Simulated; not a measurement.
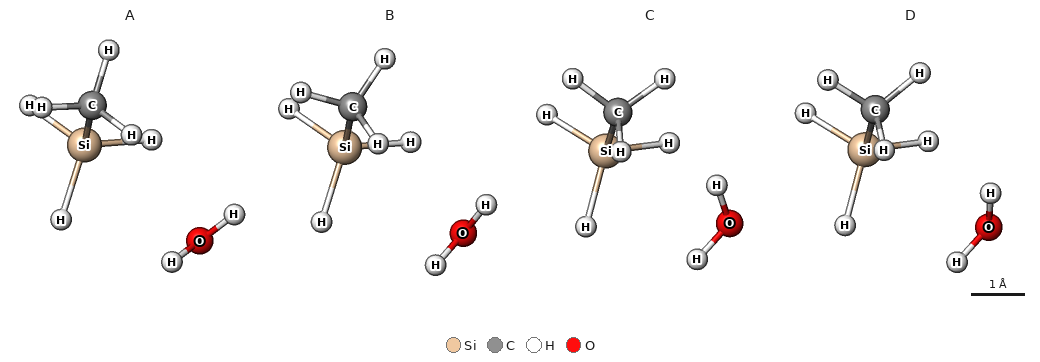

4 geometries from one relaxation of CH$_{8}$OSi, in shuffled order. Style: ball-and-stick. Shown from a free direction.

The run was meant to prepare an end point of a later path (reaction) calculation, from a guessed geometry; whether the relaxed structure still is that end point isn't judged here.

Method: RKS revPBE-D4/def2-SVP. Settings: no spin polarisation; force threshold 0.03 eV/Å; at most 50 steps.

Put them in the order of the run, from the start to the converged end.

Answer. C, D, B, A. They are steps 0, 4, 9, 22, at +2.26 kcal/mol, +1.28 kcal/mol, +0.47 kcal/mol relative to the last. An H atom moves most after the best rigid fit: 0.92 Å. By element the largest moves are H 0.92 Å, O 0.38 Å, C 0.18 Å, Si 0.13 Å. Among the contacts that change: C–Si 1.886 → 1.898 Å, H–Si 1.497 → 1.503 Å. Bond angles that change, for instance: Si–C–H 113.6° → 109.0°, H–C–H 106.5° → 108.8°, Si–C–H 109.1° → 111.1°. Among other motions, groups turn about C–Si by about 45°. Over 16 accepted moves (22 points after the start) the energy falls by 2.26 kcal/mol. Largest force component: 0.4 eV/Å at the start, 0.016 eV/Å at the end. The line search rejected the trial steps at points 2, 8, 11, 14, 18, 20 of the run, counted from 0. The forces were under the threshold at step 15 (counted from 0), but the run went on from there. Cost: 21 s on 2 threads of Intel(R) Xeon(R) Platinum 8488C (Sapphire Rapids), on a shared host, peak memory 0.14 GiB.
